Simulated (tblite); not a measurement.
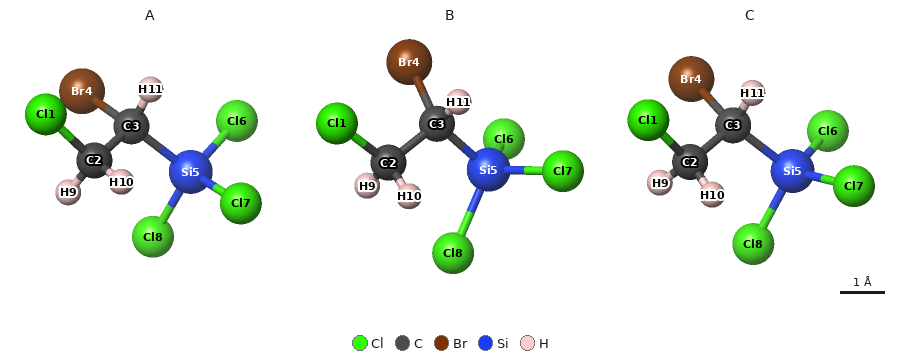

3 geometries from one relaxation of C₂H₃BrCl₄Si, in shuffled order. The picture is a ball-and-stick view, seen at a tilt.

Method: GFN2-xTB geometry optimisation, gas phase (tblite 0.8.0). 

> Order the frames from highest to lowest energy.

B, C, A. They are steps 0, 63, 89, at +10.0 kcal/mol, +1.09 kcal/mol relative to the last. The largest move after the best rigid fit is that of Cl6, 1.06 Å. By element the largest moves are Cl 1.06 Å, Br 1.02 Å, H 0.64 Å, C 0.31 Å, Si 0.14 Å. Among the contacts that change: Br4–Cl6 3.305 → 3.719 Å, Si5–Cl8 2.110 → 2.008 Å, Si5–Cl6 2.083 → 2.005 Å, C3–Si5 1.855 → 1.933 Å. Bond angles that change, for instance: C2–C3–Si5 107.3° → 113.4°, C3–C2–H10 106.3° → 110.2°, Cl6–Si5–Cl8 108.1° → 111.8°. Among other motions, groups turn about C3–Si5 by about 55°. The energy falls by 10.0 kcal/mol in 89 geometry steps. The run took 1.9 s on 1 thread of Arm Neoverse N1 (shared host).
